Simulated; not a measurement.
NH3···H6Si2

```xyz
12

N    -0.0570    0.1245   -2.6399
H     0.9211    0.1108   -2.3794
H    -0.4422    1.0031   -2.3165
H    -0.5177   -0.6158   -2.1256
Si   -0.5191   -1.1056    1.3498
Si    0.5428    0.9499    1.0057
H     0.3989   -2.0441    2.0487
H    -1.7374   -0.9186    2.1820
H    -0.9232   -1.7194    0.0558
H     1.7788    0.7763    0.1966
H     0.9177    1.5405    2.3190
H    -0.3628    1.8985    0.3037
```

Geometry: PBE0-D4/def2-TZVP.

Computed with RKS PBE0-D4/def2-TZVPPD.

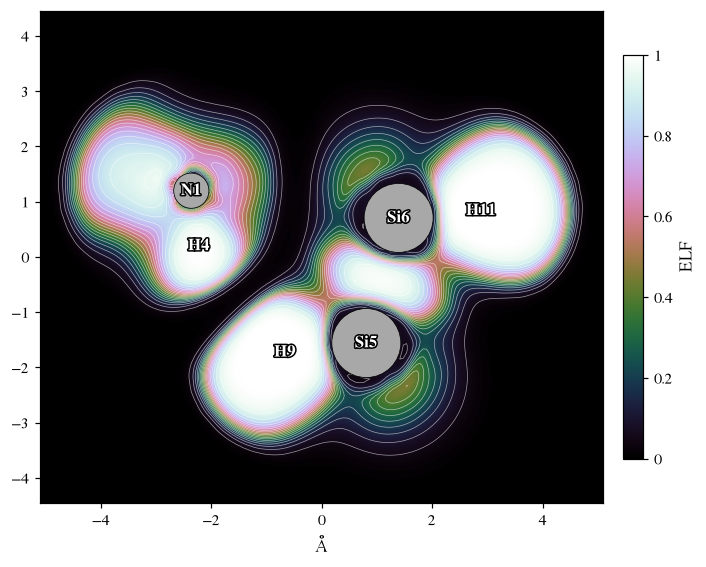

Figure 1. ELF on the plane of atoms Si6, Si5 and H9. Grey discs cover the atomic cores.

### What do the fields say about this system?

The section cuts through N, H and Si sites.
Si6···N1 (3.79 Å): the ELF dips to about 0 between them (a non-bonded, intermolecular contact).
Si–Si (2.34 Å): the ELF peaks at about 1 between the atoms; a covalent bond.
N–H (1.01 Å): the ELF climbs to about 1 towards the hydrogen, as it does in any bond to H: an ordinary covalent bond to hydrogen.
Si–H (1.49 Å): the ELF climbs to about 1 towards the hydrogen.
The ELF also peaks beside N1, away from the bonds: lone-pair regions.

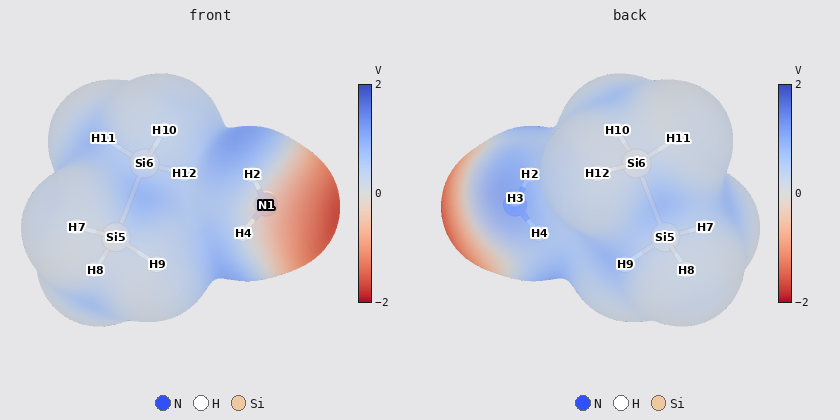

Figure 2. The molecular electrostatic potential painted on the density surface at 0.001 e/bohr³, seen from the front and from behind; the colour scale runs from red (negative) to blue (positive).

### Where is the surface potential most negative and most positive?

The most negative region (about −1.6 V) lies over N1, the most positive (about +1.1 V) over H2 and H3. N1 is a likely acceptor of a hydrogen bond.

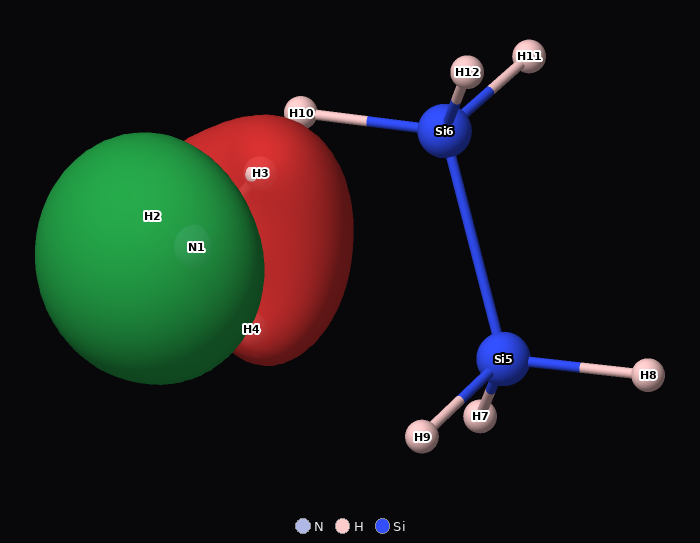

Figure 3. The HOMO at ±0.1 Å⁻³ᐟ² (green and red are the two phases), seen at an oblique angle.

### Describe this orbital and give its energy.

By Hirshfeld shares it lies mainly on N1 (about 80 %), H2 (about 5 %), H3 (about 5 %) and H4 (about 5 %); largely a lone pair of N1. Its energy is −7.69 eV.

The PBE0-D4/def2-TZVPPD run behind this (12 atoms in its input) needed 2.7 s (wall time) on 4 threads of Arm Neoverse V2. Launch command: `dft run in.yaml --threads 4 --pin off --events-out ev --progress --plain --max-ram 9574MiB`. The host was shared, so the time is rough. The program was a development build.
